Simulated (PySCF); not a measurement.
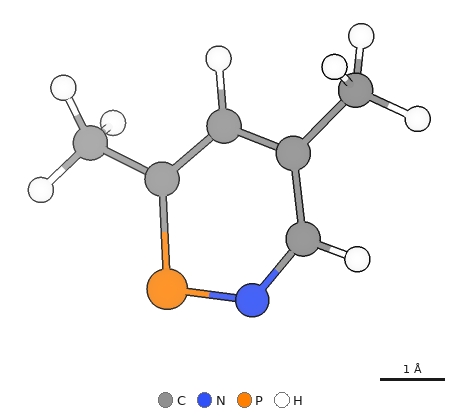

C$_{6}$H$_{8}$NP, before the relaxation. A ball-and-stick model, seen at a tilt.

The start comes from GFN2-xTB.

The calculation used PBE0-D3(BJ)/def2-SVP geometry optimisation, gas phase in PySCF.

```xyz
16

C    -2.1953   -1.0232    0.0824
C    -1.0830   -0.0386   -0.1067
C    -1.3659    1.2699   -0.4811
N    -0.4895    2.2326   -0.6516
P     1.1043    2.1036   -0.4594
C     1.3267    0.4207    0.0093
C     2.7071   -0.1013    0.2754
C     0.2371   -0.4230    0.1235
H    -1.8643   -2.0333   -0.1497
H    -2.5305   -1.0082    1.1206
H    -3.0454   -0.7736   -0.5482
H    -2.4001    1.5554   -0.6546
H     3.4195    0.7164    0.3484
H     2.7317   -0.6755    1.2010
H     3.0226   -0.7593   -0.5351
H     0.4173   -1.4537    0.4145
```

> Where does the relaxation end?

Over 8 geometry steps the energy falls by 0.069 eV. H14 moves most after the best rigid fit: 0.27 Å. By element the largest moves are H 0.27 Å, P 0.06 Å, N 0.06 Å, C 0.03 Å. Near-neighbour distances that change, for instance: N4–P5 1.611 → 1.650 Å, C2–C3 1.390 → 1.409 Å, C6–C8 1.383 → 1.399 Å, P5–C6 1.761 → 1.746 Å. The run took 81 s on 1 thread of Arm Neoverse V2 (shared host).

Step by step:

```json
{"step": "0", "E − E(0), eV": "0.0000"}
{"step": "1", "E − E(0), eV": "-0.0665"}
{"step": "2", "E − E(0), eV": "-0.0671"}
{"step": "3", "E − E(0), eV": "-0.0673"}
{"step": "4", "E − E(0), eV": "-0.0675"}
{"step": "5", "E − E(0), eV": "-0.0680"}
{"step": "6", "E − E(0), eV": "-0.0687"}
{"step": "7", "E − E(0), eV": "-0.0691"}
{"step": "8", "E − E(0), eV": "-0.0691"}
```

Final geometry:

```xyz
16

C    -2.2054   -1.0290    0.0537
C    -1.0884   -0.0410   -0.1053
C    -1.3786    1.2922   -0.4588
N    -0.5038    2.2643   -0.6049
P     1.1269    2.1109   -0.4052
C     1.3395    0.4303    0.0170
C     2.7233   -0.0927    0.2777
C     0.2365   -0.4242    0.1126
H    -1.8948   -2.0415   -0.2430
H    -2.5372   -1.0830    1.1045
H    -3.0802   -0.7467   -0.5498
H    -2.4350    1.5522   -0.6345
H     3.4879    0.6825    0.1172
H     2.8215   -0.4494    1.3161
H     2.9593   -0.9411   -0.3848
H     0.4208   -1.4748    0.3761
```

After the run, drawn alike:

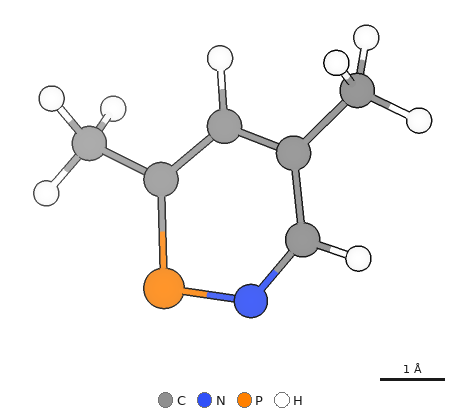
